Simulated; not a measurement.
## Electronic structure of CH4BF2In in real space

The calculation's input:

```
basis:
  gaussian:
    orbitals: def2-TZVPD
crystal:
  periodic: [false, false, false]
  atoms:
    - symbol: C
      position_ang: [-0.480072, 0.760327, 2.260889]
    - symbol: B
      position_ang: [0.092100, -0.720579, -2.141223]
    - symbol: F
      position_ang: [-0.890523, -1.181694, -1.082072]
    - symbol: F
      position_ang: [0.430034, 0.619375, -1.516329]
    - symbol: In
      position_ang: [-0.864653, 0.555423, 0.241056]
    - symbol: H
      position_ang: [-0.503484, -0.534051, -3.178753]
    - symbol: H
      position_ang: [-1.384344, 0.424179, 2.807659]
    - symbol: H
      position_ang: [1.071677, -1.430389, -2.106433]
    - symbol: H
      position_ang: [-0.345447, 1.841709, 2.466137]
output: {forces: true, orbitals: {seedname: orbitals}}
hamiltonian:
  xc: {name: PBE0}
```

Command:

```sh
dft run input.yaml --threads 2 --pin off --max-ram 4350MiB --events-out events.jsonl --progress --plain --runs-dir runs
```

Geometry: r2SCAN-D4/def2-SVP; core potentials replace the inner electrons of In.

Computed with isolated molecule in a Gaussian basis; Kohn-Sham density functional theory, functional PBE0.

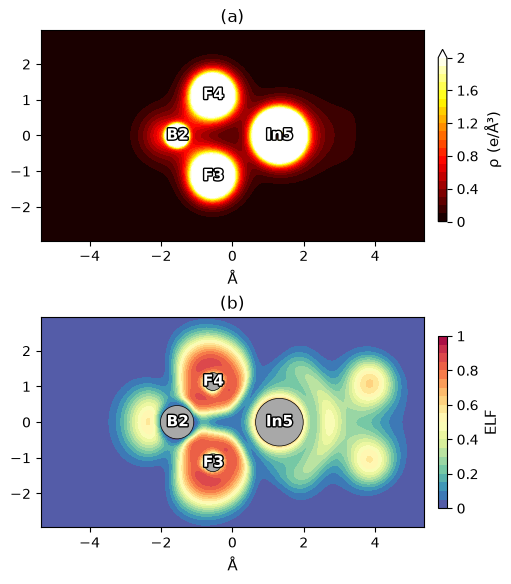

Figure 1. (a) electron density; (b) ELF on the plane of atoms B2, F4 and In5. Grey discs cover the atomic cores in the ELF map.

Read the bonding off the picture.

Atoms in the plane: B, F and In. B–F (1.52 Å): ρ at the midpoint is about 1.3 e/Å³; the ELF peaks at about 0.85 between the atoms: a polar covalent bond. In–F (2.18 Å): ρ is about 0.43 e/Å³ halfway; the ELF is about 0.10 at the midpoint. The ELF also peaks beside F3 and F4, away from the bonds: lone-pair regions.

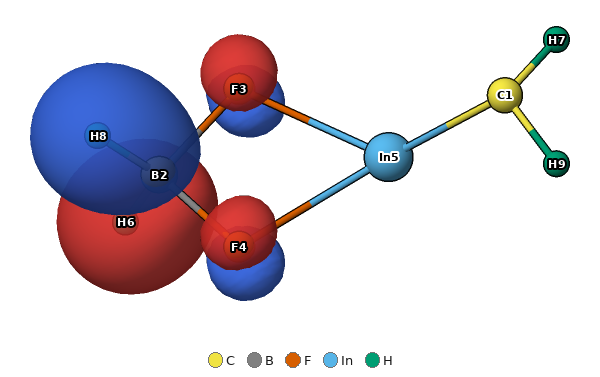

Figure 2. The HOMO−1 at ±0.15 Å⁻³ᐟ² (blue and red are the two phases), seen at a tilt.

Where does this orbital lie, and at what energy?

Its weight (Hirshfeld) is mainly on B2 (about 35 %), H6 (about 25 %), H8 (about 25 %), F3 (about 10 %) and F4 (about 10 %). Its energy is −8.51 eV.

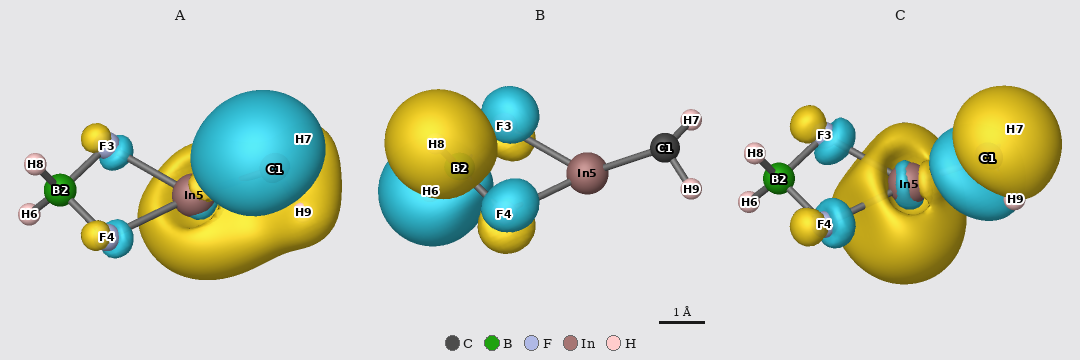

Figure 3. Three frontier orbitals at ±0.08 Å⁻³ᐟ² (yellow and cyan are the two phases), in no order.

Order the three orbitals by energy and name them.

B is the HOMO−1 (−8.51 eV). It lies mainly on B2 (about 35 %), H6 (about 25 %), H8 (about 25 %), F3 (about 10 %) and F4 (about 10 %). A is the HOMO (−6.81 eV). Its weight (Hirshfeld) is mainly on C1 (about 55 %) and In5 (about 35 %). C is the LUMO (−3.18 eV). It lies mainly on In5 (about 45 %) and C1 (about 35 %).

What is the HOMO–LUMO gap?

3.63 eV between the orbital energies.

Timing: the run behind this (9 atoms in its input) took 23 s of wall time on 2 threads of Intel Xeon at 2.5 GHz (Skylake/Cascade Lake). The host was shared with other jobs. The program was a development build.
